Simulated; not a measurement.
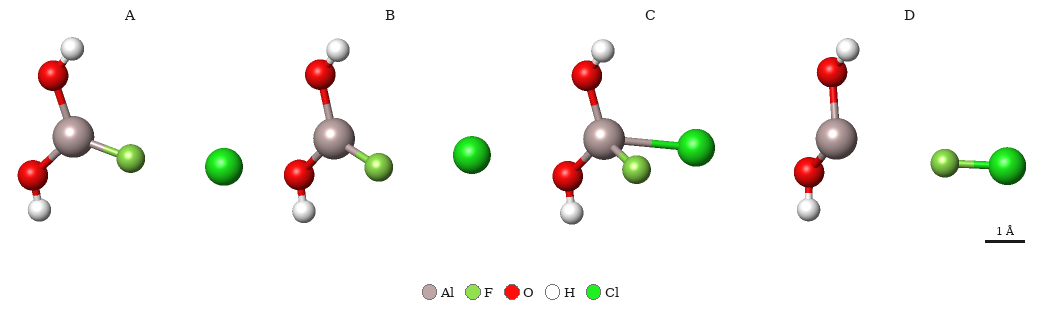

4 geometries from one relaxation of AlH₂O₂ClF (multiplicity 2), in shuffled order. Style: ball-and-stick. Shown at a tilt.

The run was meant to prepare an end point of a later path (reaction) calculation, from a guessed geometry; whether the relaxed structure still is that end point isn't judged here.

All numbers below come from UKS B3LYP/def2-SVP. Set-up: collinear spin; force threshold 0.03 eV/Å; at most 50 steps.

> Put them in the order of the run, from the start to the converged end.

D, A, B, C. They are steps 0, 6, 11, 19, at +4.582 eV, +0.388 eV, +0.271 eV relative to the last. Over 19 geometry steps the energy falls by 4.582 eV. The largest force component goes from 3 to 0.012 eV/Å. The Cl atom moves most after the best rigid fit: 1.68 Å. By element the largest moves are Cl 1.68 Å, F 1.45 Å, Al 0.72 Å, H 0.60 Å, O 0.51 Å. Some distances before and after: Al–Cl 4.449 → 2.416 Å, Al–F 2.883 → 1.734 Å, Cl–F 1.604 → 2.401 Å, Al–O 1.709 → 1.693 Å. New bonds form, among them: Al–Cl (4.45 → 2.42 Å), Al–F (2.88 → 1.73 Å). Bonds break, among them: Cl–F (1.60 → 2.40 Å). Bond angles that change, for instance: Al–O–H 123.3° → 126.5°.

Limits of the set-up: the start holds two separate molecules, 2.9 Å apart at their closest, whose relative position is a soft coordinate and is computed without a dispersion correction.

Run time: a run of the B3LYP/def2-SVP relaxation behind this (7 atoms in its input) needed 36 s (wall time) on 4 threads of Arm Neoverse V2, with a peak memory of 0.28 GiB. Command: `dft run input.yaml --threads 4 --pin off --max-ram 5120MiB --backend cpu --events-out ev --progress --plain --runs-dir out`. The host was shared, and the program was a development build.
